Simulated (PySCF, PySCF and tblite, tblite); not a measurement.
# C₅H₁₁NO₂: conformers and averaged spectra

Aim: find the conformers of C₅H₁₁NO₂ (`COC(C)(C)C(N)=O`), weigh them, and average their properties.

Programs: PySCF 2.14.0 with density-fitted response routines of our own, and tblite 0.8.0. All values are computed, except where a source is named. Atoms count from 0 throughout.

### Step 1. The molecule as given

19 atoms, charge 0, multiplicity 1; geometry from: MMFF94s geometry.

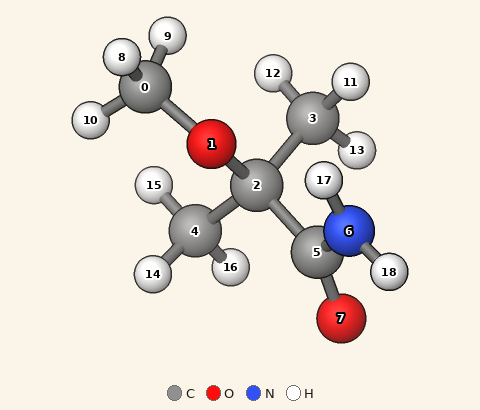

The starting geometry (carbon grey, oxygen red, nitrogen blue, hydrogen white), atoms numbered.

### Step 2. GFN2-xTB relaxation, conformer 1

Job settings and geometry (Å):

```
{"job": {"xc": "GFN2-xTB", "basis": "xTB", "kind": "relax"}, "charge": 0, "multiplicity": 1}
C     -1.616800     1.380000     0.468500
O     -0.292600     0.950000     0.646500
C      0.108100    -0.260700    -0.036400
C      0.190800     0.009600    -1.556300
C     -0.833300    -1.437400     0.269500
C      1.522700    -0.613800     0.445700
N      2.308800     0.466100     0.767900
O      1.992000    -1.746000     0.500100
H     -1.729600     2.346200     0.970900
H     -1.865400     1.521600    -0.583700
H     -2.334800     0.687000     0.930200
H      0.765500     0.907100    -1.752900
H     -0.802900     0.147600    -1.983900
H      0.677400    -0.833600    -2.071600
H     -0.939600    -1.569400     1.345700
H     -1.840100    -1.268500    -0.127200
H     -0.457200    -2.367200    -0.166300
H      1.885100     1.377000     0.827300
H      3.252200     0.313500     1.098500
```

Launch:

```console
> OMP_NUM_THREADS=1 python ens_run.py task.json out
```

One launch serves the whole session.

Log:

```text
step      E/eV     max force
  0    -744.74655    1.681
  1    -744.78719    1.191
  2    -744.80014    0.528
  3    -744.80774    0.349
  4    -744.81780    0.416
  5    -744.82942    0.295
  6    -744.83243    0.124
  7    -744.83458    0.092
  8    -744.83596    0.109
  9    -744.83752    0.094
 10    -744.83894    0.087
 11    -744.84036    0.084
 12    -744.84170    0.092
 13    -744.84294    0.073
 14    -744.84399    0.080
 15    -744.84483    0.064
 16    -744.84546    0.067
 17    -744.84598    0.069
 18    -744.84654    0.084
 19    -744.84723    0.098
 20    -744.84807    0.087
 21    -744.84896    0.082
 22    -744.84979    0.081
 23    -744.85059    0.071
 24    -744.85138    0.079
 25    -744.85205    0.078
 26    -744.85254    0.059
 27    -744.85289    0.045
 28    -744.85321    0.039
 29    -744.85321    0.039
 30    -744.85335    0.034
 31    -744.85356    0.045
 32    -744.85364    0.046
 33    -744.85381    0.052
 34    -744.85422    0.053
 35    -744.85449    0.052
 36    -744.85496    0.049
 37    -744.85540    0.062
 38    -744.85587    0.070
 39    -744.85621    0.054
 40    -744.85644    0.035
 41    -744.85662    0.030
 42    -744.85683    0.035
 43    -744.85709    0.047
 44    -744.85738    0.050
 45    -744.85768    0.051
 46    -744.85799    0.039
 47    -744.85831    0.047
 48    -744.85862    0.045
 49    -744.85887    0.037
 50    -744.85908    0.040
 51    -744.85932    0.049
 52    -744.85967    0.074
 53    -744.86009    0.074
 54    -744.86047    0.046
 55    -744.86077    0.042
 56    -744.86103    0.039
 57    -744.86137    0.058
 58    -744.86179    0.058
 59    -744.86217    0.048
 60    -744.86241    0.040
 61    -744.86260    0.035
 62    -744.86281    0.062
 63    -744.86296    0.052
 64    -744.86312    0.030
 65    -744.86328    0.025
 66    -744.86351    0.045
 67    -744.86378    0.055
 68    -744.86410    0.051
 69    -744.86432    0.029
 70    -744.86445    0.025
 71    -744.86457    0.040
 72    -744.86469    0.039
 73    -744.86480    0.025
 74    -744.86490    0.025
 75    -744.86501    0.028
 76    -744.86516    0.056
 77    -744.86530    0.042
 78    -744.86541    0.025
 79    -744.86548    0.019
 80    -744.86555    0.023
 81    -744.86564    0.034
 82    -744.86573    0.028
 83    -744.86581    0.021
 84    -744.86591    0.032
 85    -744.86603    0.039
 86    -744.86617    0.043
 87    -744.86631    0.040
 88    -744.86649    0.038
 89    -744.86672    0.055
 90    -744.86700    0.048
 91    -744.86730    0.061
 92    -744.86751    0.055
 93    -744.86767    0.044
 94    -744.86778    0.045
 95    -744.86786    0.022
 96    -744.86790    0.022
 97    -744.86796    0.025
 98    -744.86803    0.030
 99    -744.86811    0.018
100    -744.86816    0.016
101    -744.86821    0.030
102    -744.86826    0.019
103    -744.86831    0.039
104    -744.86836    0.021
105    -744.86838    0.013
106    -744.86840    0.016
107    -744.86843    0.015
108    -744.86847    0.015
109    -744.86851    0.012
110    -744.86854    0.014
111    -744.86856    0.015
112    -744.86858    0.011
113    -744.86860    0.011
114    -744.86863    0.015
115    -744.86865    0.016
116    -744.86867    0.012
117    -744.86868    0.006
118    -744.86868    0.006
119    -744.86869    0.017
120    -744.86871    0.016
121    -744.86872    0.014
122    -744.86873    0.008
123    -744.86874    0.007
124    -744.86875    0.012
125    -744.86876    0.013
126    -744.86877    0.008
127    -744.86877    0.005
128    -744.86878    0.006
129    -744.86879    0.011
130    -744.86880    0.012
131    -744.86881    0.007
132    -744.86882    0.005
133    -744.86882    0.004
134    -744.86882    0.005
135    -744.86883    0.004
136    -744.86883    0.003
```

Gain 0.122 eV; displacement 0.30 Å root mean square.

GFN2-xTB relaxation, conformer 2:

Job settings and geometry (Å):

```
{"job": {"xc": "GFN2-xTB", "basis": "xTB", "kind": "relax"}, "charge": 0, "multiplicity": 1}
C      2.022000    -0.664200    -0.115700
O      0.867100    -0.559500     0.719200
C     -0.339300    -0.195900     0.069600
C     -1.445600    -0.293400     1.127900
C     -0.693900    -1.143600    -1.080000
C     -0.319400     1.279600    -0.423300
N      0.234500     2.168900     0.463400
O     -0.746000     1.672600    -1.494500
H      2.147600     0.232300    -0.725600
H      2.890600    -0.772400     0.527800
H      1.945100    -1.551000    -0.751300
H     -2.423400     0.014200     0.752800
H     -1.215100     0.317900     2.021400
H     -1.528300    -1.331800     1.497900
H     -1.706700    -0.951200    -1.467600
H     -0.006900    -1.012400    -1.917800
H     -0.621000    -2.184500    -0.766100
H      0.649300     1.837300     1.331500
H      0.279700     3.146500     0.222900
```

Log:

```text
step      E/eV     max force
  0    -744.74626    1.077
  1    -744.79761    0.589
  2    -744.80914    0.492
  3    -744.81726    0.332
  4    -744.82715    0.211
  5    -744.83397    0.182
  6    -744.83687    0.143
  7    -744.83911    0.131
  8    -744.84053    0.115
  9    -744.84182    0.102
 10    -744.84287    0.091
 11    -744.84378    0.066
 12    -744.84465    0.064
 13    -744.84555    0.080
 14    -744.84644    0.096
 15    -744.84716    0.067
 16    -744.84766    0.045
 17    -744.84801    0.046
 18    -744.84832    0.051
 19    -744.84864    0.047
 20    -744.84898    0.043
 21    -744.84935    0.059
 22    -744.84980    0.067
 23    -744.85034    0.067
 24    -744.85095    0.068
 25    -744.85156    0.050
 26    -744.85210    0.058
 27    -744.85257    0.068
 28    -744.85297    0.067
 29    -744.85335    0.057
 30    -744.85371    0.044
 31    -744.85409    0.057
 32    -744.85447    0.057
 33    -744.85481    0.043
 34    -744.85512    0.035
 35    -744.85512    0.035
 36    -744.85527    0.033
 37    -744.85562    0.032
 38    -744.85572    0.030
 39    -744.85594    0.036
 40    -744.85606    0.040
 41    -744.85618    0.033
 42    -744.85630    0.023
 43    -744.85643    0.034
 44    -744.85657    0.039
 45    -744.85669    0.030
 46    -744.85679    0.018
 47    -744.85687    0.017
 48    -744.85693    0.020
 49    -744.85698    0.022
 50    -744.85702    0.019
 51    -744.85706    0.014
 52    -744.85711    0.017
 53    -744.85718    0.022
 54    -744.85726    0.028
 55    -744.85736    0.028
 56    -744.85744    0.021
 57    -744.85751    0.020
 58    -744.85757    0.024
 59    -744.85764    0.023
 60    -744.85771    0.023
 61    -744.85778    0.018
 62    -744.85784    0.019
 63    -744.85793    0.020
 64    -744.85802    0.023
 65    -744.85811    0.022
 66    -744.85819    0.019
 67    -744.85826    0.021
 68    -744.85834    0.022
 69    -744.85842    0.021
 70    -744.85849    0.020
 71    -744.85854    0.018
 72    -744.85857    0.014
 73    -744.85859    0.013
 74    -744.85861    0.011
 75    -744.85863    0.012
 76    -744.85865    0.015
 77    -744.85866    0.013
 78    -744.85868    0.009
 79    -744.85869    0.011
 80    -744.85870    0.007
 81    -744.85871    0.008
 82    -744.85872    0.007
 83    -744.85873    0.007
 84    -744.85873    0.006
 85    -744.85874    0.007
 86    -744.85875    0.007
 87    -744.85875    0.005
 88    -744.85876    0.003
```

Gain 0.112 eV; displacement 0.12 Å root mean square.

### Step 3. Shieldings, conformer 1: KT3/pcSseg-1 in dimethylsulfoxide

Job settings and geometry (Å):

```
{"job": {"xc": "KT3", "basis": "pcSseg-1", "solvent": "dimethylsulfoxide", "kind": "nmr", "pop": true}, "charge": 0, "multiplicity": 1}
C     -1.539331     1.473339     0.381366
O     -0.236954     0.979830     0.587891
C      0.107618    -0.225156    -0.093265
C      0.047585    -0.076296    -1.619154
C     -0.740267    -1.419200     0.363261
C      1.576013    -0.541281     0.268853
N      2.173356     0.368875     1.053070
O      2.128229    -1.537371    -0.144242
H     -1.613939     2.368571     0.997410
H     -1.712005     1.746318    -0.663895
H     -2.303744     0.758864     0.699968
H      0.541612     0.844567    -1.922592
H     -0.980220    -0.067030    -1.974504
H      0.566352    -0.918343    -2.068496
H     -0.811914    -1.429158     1.449081
H     -1.739949    -1.380458    -0.063360
H     -0.253870    -2.333178     0.034329
H      1.653004     1.167530     1.371186
H      3.128619     0.228828     1.335631
```

Log:

```text
coarse grid: 15488 points
cycle   1  E = -407.9825909059  dE =  9.573e-01  |g| = 1.132e+00  |ddm| = 3.746e+00
cycle   2  E = -407.0583971201  dE =  9.242e-01  |g| = 2.342e+00  |ddm| = 3.532e+00
cycle   3  E = -408.1829708841  dE = -1.125e+00  |g| = 4.736e-01  |ddm| = 2.902e+00
cycle   4  E = -408.2300546712  dE = -4.708e-02  |g| = 1.347e-01  |ddm| = 4.625e-01
cycle   5  E = -408.2326131242  dE = -2.558e-03  |g| = 6.801e-02  |ddm| = 1.379e-01
cycle   6  E = -408.2336262787  dE = -1.013e-03  |g| = 1.144e-02  |ddm| = 6.622e-02
cycle   7  E = -408.2336510334  dE = -2.475e-05  |g| = 4.094e-03  |ddm| = 1.169e-02
cycle   8  E = -408.2336548402  dE = -3.807e-06  |g| = 1.005e-03  |ddm| = 4.323e-03
final grid: 148544 points
cycle   9  E = -408.2948417891  dE = -2.900e-04  |g| = 2.056e-02  |ddm| = 6.870e-02
cycle  10  E = -408.2946012036  dE =  2.406e-04  |g| = 4.152e-02  |ddm| = 5.106e-02
cycle  11  E = -408.2949075523  dE = -3.063e-04  |g| = 5.389e-03  |ddm| = 3.577e-02
cycle  12  E = -408.2949133719  dE = -5.820e-06  |g| = 1.306e-03  |ddm| = 4.830e-03
cycle  13  E = -408.2949136574  dE = -2.855e-07  |g| = 4.042e-04  |ddm| = 1.432e-03
cycle  14  E = -408.2949136938  dE = -3.643e-08  |g| = 5.914e-05  |ddm| = 4.553e-04
cycle  15  E = -408.2949136944  dE = -6.485e-10  |g| = 2.553e-05  |ddm| = 6.468e-05
converged SCF energy = -408.2949136944

GIAO shielding tensors (ppm)
atom      isotropic    diamagn.    paramagn.     s11        s22        s33       span
  0 C      132.240     244.924    -112.684    104.136    109.980    182.604     78.469
  1 O      272.049     401.347    -129.298    225.118    247.876    343.152    118.034
  2 C      103.068     245.770    -142.702     78.234     91.907    139.064     60.830
  3 C      160.668     249.553     -88.885    140.717    154.269    187.019     46.302
  4 C      161.217     249.406     -88.188    141.088    154.827    187.736     46.648
  5 C       18.516     250.820    -232.304    -52.947     15.652     92.845    145.792
  6 N      151.903     322.967    -171.064     56.075    181.601    218.033    161.958
  7 O       13.805     403.418    -389.614   -182.637   -108.363    332.413    515.050
  8 H       27.975      29.310      -1.335     23.750     25.721     34.453     10.703
  9 H       28.046      30.514      -2.468     23.842     26.195     34.101     10.260
 10 H       28.063      30.562      -2.499     23.834     26.285     34.071     10.237
 11 H       30.643      31.403      -0.760     27.286     28.043     36.602      9.316
 12 H       29.998      31.850      -1.852     26.788     28.604     34.602      7.814
 13 H       30.035      31.559      -1.524     26.293     29.209     34.603      8.309
 14 H       30.689      31.368      -0.679     27.305     28.038     36.723      9.419
 15 H       30.001      31.808      -1.807     26.771     28.648     34.583      7.812
 16 H       29.941      31.575      -1.635     26.085     29.205     34.531      8.446
 17 H       24.771      34.883     -10.112     17.001     28.037     29.275     12.274
 18 H       26.659      29.357      -2.698     21.794     23.262     34.921     13.127
```

It took 35 s on 1 thread of Arm Neoverse V1, shared host; peak memory 0.9 GiB.

This run: HOMO -5.99 eV, LUMO -0.17 eV; dipole 4.31 D.

The fields below are evaluated on a grid from the run's orbitals.

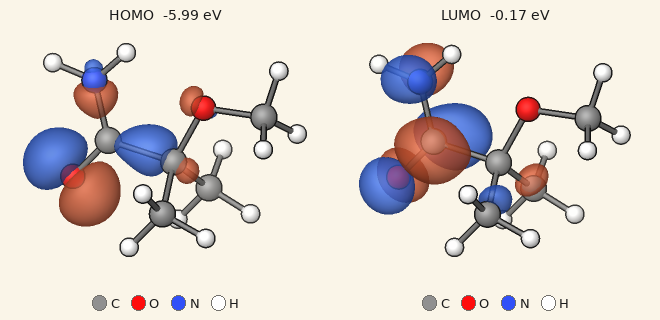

KT3/pcSseg-1 orbitals near the gap, drawn at the value that encloses 70 % of each; the two colours are the two signs.

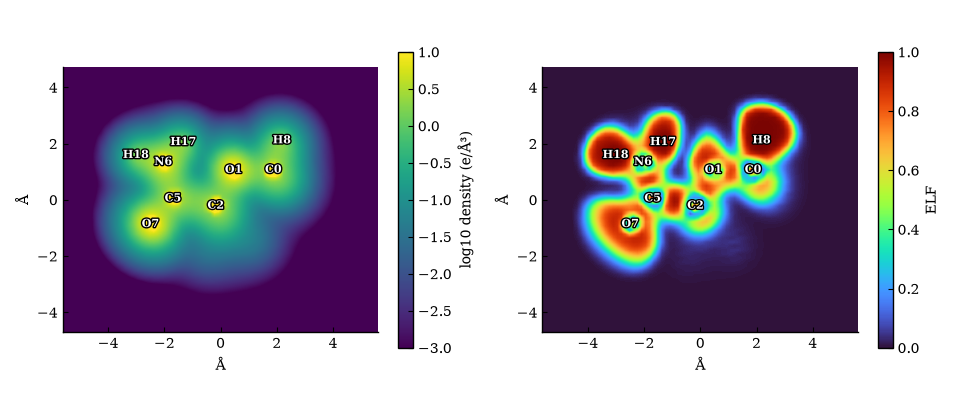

Density (left) and ELF (right) in a plane through or near 9 of the atoms.

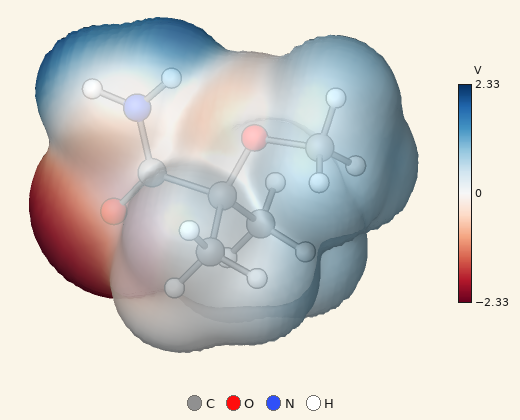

Electrostatic potential on the surface of density 0.002 e/bohr³; red is low, blue high. It runs from -2.33 V near O7 to 1.76 V near H18.

### Step 4. Single-point energy, conformer 1: B3LYP/def2-SVP in dimethylsulfoxide

The job, as its differences from that of step 3:

```diff
@@ -1,2 +1,2 @@
-{"job": {"xc": "KT3", "basis": "pcSseg-1", "solvent": "dimethylsulfoxide", "kind": "nmr", "pop": true}, "charge": 0, "multiplicity": 1}
+{"job": {"xc": "B3LYP", "basis": "def2-SVP", "solvent": "dimethylsulfoxide", "kind": "sp"}, "charge": 0, "multiplicity": 1}
 C     -1.539331     1.473339     0.381366
```

Log:

```text
coarse grid: 15488 points
cycle   1  E = -401.8007099797  dE =  1.017e+00  |g| = 1.006e+00  |ddm| = 4.404e+00
cycle   2  E = -401.3609833778  dE =  4.397e-01  |g| = 1.806e+00  |ddm| = 3.030e+00
cycle   3  E = -401.9829301329  dE = -6.219e-01  |g| = 2.665e-01  |ddm| = 2.215e+00
cycle   4  E = -401.9972843309  dE = -1.435e-02  |g| = 7.742e-02  |ddm| = 2.991e-01
cycle   5  E = -401.9982625720  dE = -9.782e-04  |g| = 2.979e-02  |ddm| = 8.149e-02
cycle   6  E = -401.9984554795  dE = -1.929e-04  |g| = 4.848e-03  |ddm| = 3.207e-02
cycle   7  E = -401.9984599721  dE = -4.493e-06  |g| = 1.430e-03  |ddm| = 5.253e-03
final grid: 148544 points
cycle   8  E = -402.0802670845  dE = -5.472e-05  |g| = 8.751e-03  |ddm| = 4.346e-02
cycle   9  E = -402.0802454413  dE =  2.164e-05  |g| = 1.362e-02  |ddm| = 1.848e-02
cycle  10  E = -402.0802836403  dE = -3.820e-05  |g| = 1.952e-03  |ddm| = 1.196e-02
cycle  11  E = -402.0802843885  dE = -7.482e-07  |g| = 2.988e-04  |ddm| = 2.022e-03
cycle  12  E = -402.0802844008  dE = -1.232e-08  |g| = 1.618e-04  |ddm| = 4.187e-04
cycle  13  E = -402.0802844058  dE = -4.959e-09  |g| = 2.680e-05  |ddm| = 1.760e-04
cycle  14  E = -402.0802844059  dE = -1.424e-10  |g| = 7.938e-06  |ddm| = 3.555e-05
converged SCF energy = -402.0802844059
```

Wall time 13 s (1 thread of Arm Neoverse V1, shared host); peak memory 0.77 GiB.

In short: HOMO -6.93 eV, LUMO 0.88 eV; dipole 4.33 D.

### Step 5. Shieldings, conformer 2: KT3/pcSseg-1 in dimethylsulfoxide

Job settings and geometry (Å):

```
{"job": {"xc": "KT3", "basis": "pcSseg-1", "solvent": "dimethylsulfoxide", "kind": "nmr", "pop": false}, "charge": 0, "multiplicity": 1}
C      1.990789    -0.613815    -0.068496
O      0.846553    -0.502784     0.745661
C     -0.374520    -0.196366     0.072670
C     -1.471954    -0.318887     1.136828
C     -0.674093    -1.124558    -1.103922
C     -0.373721     1.272037    -0.405928
N      0.345957     2.084639     0.393516
O     -0.987692     1.657484    -1.374958
H      2.086739     0.234157    -0.755225
H      2.841680    -0.624037     0.612094
H      1.989221    -1.543242    -0.646025
H     -2.419855     0.024155     0.732605
H     -1.214676     0.280425     2.006272
H     -1.564564    -1.356383     1.446642
H     -1.664455    -0.896073    -1.485271
H      0.037331    -0.974371    -1.911888
H     -0.641308    -2.161476    -0.778068
H      0.845249     1.698181     1.176835
H      0.393515     3.070167     0.199196
```

Log:

```text
coarse grid: 15488 points
cycle   1  E = -407.9820937094  dE =  9.535e-01  |g| = 1.137e+00  |ddm| = 3.762e+00
cycle   2  E = -407.0373069164  dE =  9.448e-01  |g| = 2.367e+00  |ddm| = 3.626e+00
cycle   3  E = -408.1858950321  dE = -1.149e+00  |g| = 4.684e-01  |ddm| = 2.989e+00
cycle   4  E = -408.2316658490  dE = -4.577e-02  |g| = 1.401e-01  |ddm| = 4.639e-01
cycle   5  E = -408.2344963054  dE = -2.830e-03  |g| = 6.959e-02  |ddm| = 1.427e-01
cycle   6  E = -408.2355525513  dE = -1.056e-03  |g| = 1.107e-02  |ddm| = 6.830e-02
cycle   7  E = -408.2355746396  dE = -2.209e-05  |g| = 4.181e-03  |ddm| = 1.030e-02
cycle   8  E = -408.2355784998  dE = -3.860e-06  |g| = 1.010e-03  |ddm| = 3.999e-03
final grid: 148544 points
cycle   9  E = -408.2952466161  dE = -2.881e-04  |g| = 2.110e-02  |ddm| = 7.430e-02
cycle  10  E = -408.2949686396  dE =  2.780e-04  |g| = 4.400e-02  |ddm| = 5.313e-02
cycle  11  E = -408.2953157864  dE = -3.471e-04  |g| = 5.871e-03  |ddm| = 3.762e-02
cycle  12  E = -408.2953227294  dE = -6.943e-06  |g| = 1.299e-03  |ddm| = 5.140e-03
cycle  13  E = -408.2953230111  dE = -2.818e-07  |g| = 4.077e-04  |ddm| = 1.462e-03
cycle  14  E = -408.2953230480  dE = -3.691e-08  |g| = 5.079e-05  |ddm| = 4.881e-04
cycle  15  E = -408.2953230485  dE = -4.603e-10  |g| = 2.326e-05  |ddm| = 5.762e-05
converged SCF energy = -408.2953230485

GIAO shielding tensors (ppm)
atom      isotropic    diamagn.    paramagn.     s11        s22        s33       span
  0 C      130.153     246.433    -116.280    103.316    107.065    180.079     76.764
  1 O      265.819     399.884    -134.066    227.157    254.840    315.458     88.301
  2 C      103.009     248.991    -145.981     82.217     91.238    135.573     53.356
  3 C      153.882     247.308     -93.426    133.429    142.523    185.694     52.264
  4 C      165.057     248.851     -83.793    148.696    164.807    181.670     32.974
  5 C       18.508     251.237    -232.729    -51.812     15.121     92.214    144.026
  6 N      152.763     323.548    -170.784     51.487    175.988    230.815    179.328
  7 O       -9.096     404.503    -413.599   -242.219   -116.481    331.414    573.633
  8 H       28.420      31.448      -3.028     24.594     26.742     33.924      9.330
  9 H       28.095      29.580      -1.486     24.151     25.404     34.729     10.578
 10 H       28.067      30.460      -2.392     23.753     26.132     34.316     10.563
 11 H       30.385      30.396      -0.011     26.966     28.391     35.796      8.830
 12 H       30.356      31.058      -0.702     26.599     29.143     35.327      8.729
 13 H       30.318      30.752      -0.434     27.025     28.368     35.562      8.537
 14 H       30.142      31.455      -1.314     26.457     28.407     35.562      9.105
 15 H       30.070      32.071      -2.001     26.359     28.624     35.225      8.866
 16 H       30.883      31.357      -0.474     27.864     28.336     36.449      8.584
 17 H       24.963      34.548      -9.584     19.078     26.549     29.263     10.185
 18 H       26.670      30.198      -3.528     21.469     23.692     34.848     13.379
```

Run time: 25 s. Hardware: 1 thread of Arm Neoverse V1, shared host; peak memory 0.95 GiB.

Key values: HOMO -5.64 eV, LUMO -0.34 eV; dipole 3.43 D.

### Step 6. Single-point energy, conformer 2: B3LYP/def2-SVP in dimethylsulfoxide

The job, as its differences from that of step 5:

```diff
@@ -1,2 +1,2 @@
-{"job": {"xc": "KT3", "basis": "pcSseg-1", "solvent": "dimethylsulfoxide", "kind": "nmr", "pop": false}, "charge": 0, "multiplicity": 1}
+{"job": {"xc": "B3LYP", "basis": "def2-SVP", "solvent": "dimethylsulfoxide", "kind": "sp"}, "charge": 0, "multiplicity": 1}
 C      1.990789    -0.613815    -0.068496
```

Log:

```text
coarse grid: 15488 points
cycle   1  E = -401.7980205589  dE =  1.015e+00  |g| = 1.015e+00  |ddm| = 4.426e+00
cycle   2  E = -401.3382648363  dE =  4.598e-01  |g| = 1.840e+00  |ddm| = 3.434e+00
cycle   3  E = -401.9844675712  dE = -6.462e-01  |g| = 2.647e-01  |ddm| = 2.558e+00
cycle   4  E = -401.9986025104  dE = -1.413e-02  |g| = 8.077e-02  |ddm| = 3.131e-01
cycle   5  E = -401.9996795893  dE = -1.077e-03  |g| = 3.060e-02  |ddm| = 8.578e-02
cycle   6  E = -401.9998829424  dE = -2.034e-04  |g| = 4.729e-03  |ddm| = 3.368e-02
cycle   7  E = -401.9998870006  dE = -4.058e-06  |g| = 1.556e-03  |ddm| = 4.835e-03
final grid: 148544 points
cycle   8  E = -402.0802528367  dE = -5.420e-05  |g| = 9.323e-03  |ddm| = 5.065e-02
cycle   9  E = -402.0802258305  dE =  2.701e-05  |g| = 1.487e-02  |ddm| = 2.043e-02
cycle  10  E = -402.0802714478  dE = -4.562e-05  |g| = 2.274e-03  |ddm| = 1.423e-02
cycle  11  E = -402.0802724797  dE = -1.032e-06  |g| = 2.572e-04  |ddm| = 2.400e-03
cycle  12  E = -402.0802724879  dE = -8.151e-09  |g| = 1.560e-04  |ddm| = 4.008e-04
cycle  13  E = -402.0802724926  dE = -4.673e-09  |g| = 2.191e-05  |ddm| = 1.656e-04
cycle  14  E = -402.0802724927  dE = -8.811e-11  |g| = 8.535e-06  |ddm| = 2.887e-05
converged SCF energy = -402.0802724927
```

Run time: 13 s. Hardware: 1 thread of Arm Neoverse V1, shared host; peak memory 0.77 GiB.

This run: HOMO -6.61 eV, LUMO 0.71 eV; dipole 3.46 D.

[end of part 1 of 3]
